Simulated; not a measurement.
# Single-point calculation of Li

- system: Li (Pm-3n, 8 atoms in the cell)
- method: DFT, PBE, plane waves, PAW, no spin polarisation

The structure was made by a generator, so it may or may not be a known phase. The run did not end well. Figures and captions count atoms from 1; the log counts them from 0 in places.

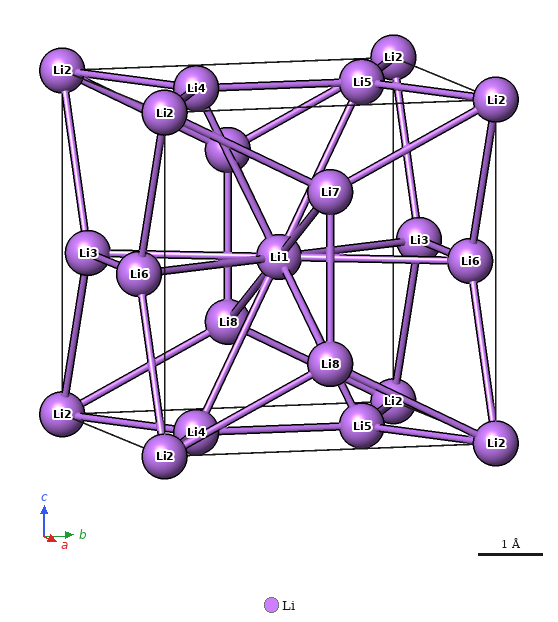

*The structure (ball-and-stick view of the cell of the calculation, seen slightly off an axis; atoms are numbered from 1 in the order of the input).*

Near neighbours in the crystal (not all of them lie inside the picture): Li has 12 Li at 3.05 Å; Li has 6 Li at 2.73 to 3.05 Å.

### The input
```yaml
crystal:
  lattice:
    - [5.4593371749, 0.0, 0.0]
    - [0.0, 5.4593371749, 0.0]
    - [0.0, 0.0, 5.4593371749]
  atoms:
    - { symbol: Li, position: [0.5, 0.5, 0.5] }
    - { symbol: Li, position: [0.0, 0.0, 0.0] }
    - { symbol: Li, position: [0.25, 0.0, 0.5] }
    - { symbol: Li, position: [0.5, 0.25, 0.0] }
    - { symbol: Li, position: [0.5, 0.75, 0.0] }
    - { symbol: Li, position: [0.75, 0.0, 0.5] }
    - { symbol: Li, position: [0.0, 0.5, 0.75] }
    - { symbol: Li, position: [0.0, 0.5, 0.25] }
basis:
  ecutwfc: 420
kpoints:
  mp_grid: { grid: [8, 8, 8] }
hamiltonian:
  xc: pbe
scf:
  occupations: { method: fermi_dirac, width: 0.15 }
  max_iter: 1
output:
  forces: true
  eigenvalues: true
  stress: true
```

Command:
```bash
dft run input.yaml --threads 4 --pin off --max-ram 8192MiB --backend cpu --events-out ev --progress --plain --runs-dir out
```

### Log
```
band count auto-derived: 21 (N_el = 24.0; filled up to band 12; 20 by the electrons, moments and atoms)
Engine: dft, aarch64-unknown-linux-gnu
Pseudopotentials: kind: paw
Pseudopotential: Li, paw, valence charge 3, recommended cutoff 420 eV (normal), Li.paw
Functional definition: PBE
  parameter kappa = 0.804
  parameter beta = 0.06672455060314922
  exchange = pbe_x(kappa = kappa, mu = beta*pi^2/3)
  correlation = pbe_c(beta = beta)
Crystal: 8 atoms, lattice volume = 162.712 Å³
Basis set: ecut = 420 eV, 3191 PW (Γ), exchange–correlation on 80×80×80 points (8 copies of the dense FFT grid, shifted against one another)
Bands: 21, of which v1, the nominal top of the filled ones, is band 12 counted from 1 (11 counted from 0)
Symmetry: 48 space group operations
Space group: Pm-3n (ITA 223), of the structure as read, at distance tolerance 5.5e-5 Å
k-points: 35 of 512
Non-local potential: Li, projectors of the file, l = 0: 3, l = 1: 2, l = 2: 1
PAW form: soft (Blöchl's): semilocal exchange-correlation on the pseudo side does not see the compensation charge
PAW one-centre angular grid: Li, 110 points (default); XC on 64 Gauss nodes
Initial density: superposition of atomic densities (neutral atoms: chi_scale 0, normalization atom), corrected by the library's trained network
Initial wavefunctions: pseudopotential atomic-orbital guess
Functional: x = pbe(κ = 0.804, μ = 0.2195149727645171), c = pbe(β = 0.06672455060314922)
SCF iter   1: F=—  HF=-1637.506391 eV  |F-HF|=—  |Δ(HF+E_count)|=         —  Δρ=6.25e-4  dr2=1.16e-3  ethr=1.77e-3  ⟨swp⟩=4.9  Hψ=6972  notcnv=0
preconditioner: auto → Kerker (q_TF=auto, 1.983 Å⁻¹)  [metal: Δε(μ)=0.006 eV  Ē_g=4.252 eV  σ=0.150 eV  W_gap=0.01  n_scr=18 (ndim 8)  ℏωp=8.2 eV  f_vac=0.000  D(μ)=3.56/eV (n_scr^D=18)]
Error: did not converge after 1 iterations: dr2 = 1.16e-3 (threshold 1.00e-7), under the density mixer `msr1`, which `scf.mixing.algorithm: auto` chose by the deck's other keys (type `scf.mixing.algorithm: msr1` to keep it); raise `scf.max_iter`, which need not help a stalled SCF, or adjust the mixing (`scf.mixing`) or, under a smearing, its width (`scf.occupations.width`, in either direction: another width is another result); this SCF holds its density and magnetisation to the symmetry operations that it keeps, and cannot end on a state that breaks one of them: if the state sought breaks one, re-run with `crystal.symmetry.detect: false`, without `crystal.symmetry.time_reversal: true`, on a non-collinear deck whose state breaks time reversal, with `crystal.symmetry.time_reversal: false` beside it (there exact exchange or a DFT+U term alone can polarise the run; a magnetic state wants starting moments), where the deck allows it (that run may end on another state, and need not converge either); this run sums exchange and correlation on more points than the dense box has (`basis.xc_grid`), where a deck that converges on the dense box may not converge: try another level (where the key is left out runs that use forces, runs that use the stress, dielectric runs by a finite field, finite-displacement phonons, runs of phonons.displacement_patterns under a GGA or a meta-GGA, phonons by method: dfpt, dielectric runs by the response, runs on support functions, runs on PAW files under a meta-GGA or a hybrid on one, runs at kind: all_electron or under a hybrid on a GGA, runs under a text's formulas of a gradient, and runs on PAW files that evaluate rPW86 or Becke's exchange or LYP's correlation can take a finer level, which can go by the root key accuracy; a number is taken as typed), or, where it is served, `1`, the dense box, on which forces and the stress change with where the atoms sit on the grid; a lower level also moves a field's Born charges, by the response (dielectric, § Limitations, in the input reference) or by a finite field; under a meta-GGA, try another mixer (`scf.mixing.algorithm: anderson` or `broyden`); mind that the stability of the state on which such a run converges can go unchecked at the default of `scf.lower_state_search`; see `basis.xc_grid`, Limitations — the other mixer that `auto` picks from is left to try (`scf.mixing.algorithm: broyden`); it can need more iterations, either can converge an SCF that the other leaves open, and the two can end on different states; the input reference at `scf.mixing.algorithm` says more, and from which start to try it
```

### Outcome

| quantity | value |
| --- | --- |
| outcome | not converged |
| space group (tolerance 0.01 Å) | Pm-3n (223) |
| hardware | 4 threads of Arm Neoverse V1, 24 GiB of memory available, shared host |
| wall time | 0.89 s (CPU time 3.3 s) |
| peak memory | 0.41 GiB |

A setting was made wrong on purpose: too few SCF iterations. The cap is below what the field needs. The run did not converge: “did not converge after 1 iterations: dr2 = 1.16e-3 (threshold 1.00e-7), under the density mixer `msr1`, which `scf.mixing.algorithm: auto` chose by the deck's other keys (type `scf.mixing.algorithm: msr1` to keep it) …” Its last values are not results.
